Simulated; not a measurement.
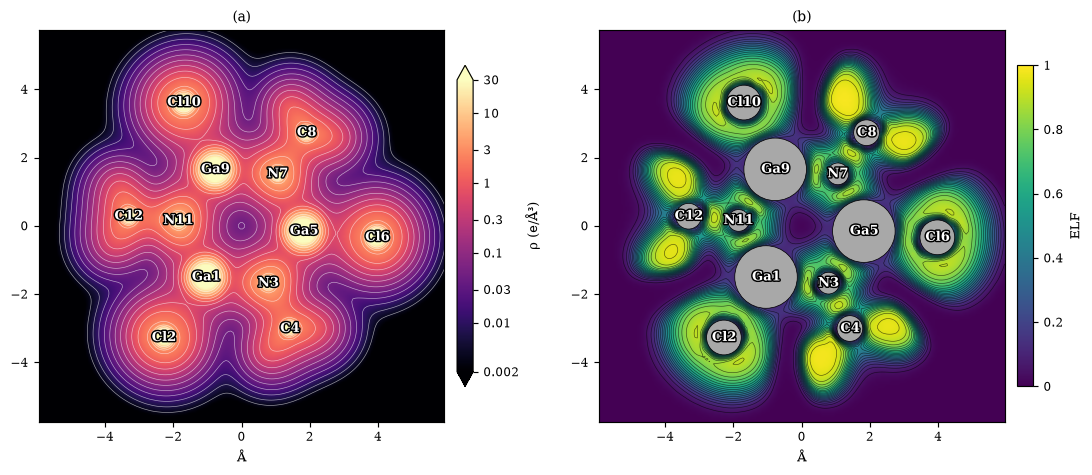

The picture shows: C₃H₉Cl₃Ga₃N₃. (a) total electron density; (b) electron localisation function on the plane of atoms Ga9, N11 and C12. Grey discs cover the atomic cores in the ELF map.

Geometry: PBE-D4/def2-SVP.

All numbers below come from RKS PBE0-D4/def2-TZVP.

| atom | x (Å) | y (Å) | z (Å) |
| --- | --- | --- | --- |
| Ga | 0.7381 | 1.5767 | -0.5587 |
| Cl | 1.6827 | 3.4437 | -1.1125 |
| N | 1.5240 | -0.0123 | -1.0582 |
| C | 2.7287 | -0.0232 | -1.8995 |
| Ga | 0.7744 | -1.5890 | -0.4691 |
| Cl | 1.7730 | -3.4609 | -0.8998 |
| N | -0.7570 | -1.6003 | 0.5555 |
| C | -1.3580 | -2.8683 | 0.9920 |
| Ga | -1.5097 | 0.0121 | 1.0306 |
| Cl | -3.2223 | 0.0304 | 2.3541 |
| N | -0.7910 | 1.6117 | 0.4675 |
| C | -1.4194 | 2.8881 | 0.8355 |
| H | 2.4840 | -0.1031 | -2.9820 |
| H | 3.3198 | 0.9066 | -1.7661 |
| H | 3.3885 | -0.8803 | -1.6498 |
| H | -0.5835 | -3.6445 | 1.1650 |
| H | -1.9228 | -2.7394 | 1.9387 |
| H | -2.0687 | -3.2769 | 0.2398 |
| H | -0.6653 | 3.6978 | 0.9240 |
| H | -1.9462 | 2.8111 | 1.8095 |
| H | -2.1693 | 3.2201 | 0.0833 |

Read the bonding off the picture.

Answer. The section cuts through Ga, Cl, N and C sites.
C–N (1.47 Å): ρ at the midpoint is about 1.8 e/Å³; the ELF peaks at about 0.90 between the atoms, as expected for a covalent bond.
Ga–N (1.84 Å): the density is about 0.89 e/Å³ at the midpoint; the ELF peaks at about 0.85 in the valence shell of N, 0.6 Å from its nucleus, and is about 0.35 at the midpoint.
Ga–Cl (2.16 Å): ρ is about 0.7 e/Å³ halfway; the ELF peaks at about 0.85 in the valence shell of Cl, 0.8 Å from its nucleus, and is about 0.60 at the midpoint.
The ELF also peaks beside Cl2, Cl6 and Cl10, away from the bonds: lone-pair regions.

Time and hardware: the PBE0-D4/def2-TZVP single point behind this (21 atoms in its input) took 12 s on one NVIDIA H100 GPU, with 2 threads of AMD EPYC 7R13. Launch command: `dft run in.yaml --threads 2 --pin off --events-out ev --progress --plain --max-ram 32768MiB --backend cuda --devices 0, --max-vram 18GiB`. The host and GPU were shared, and the program was a development build.
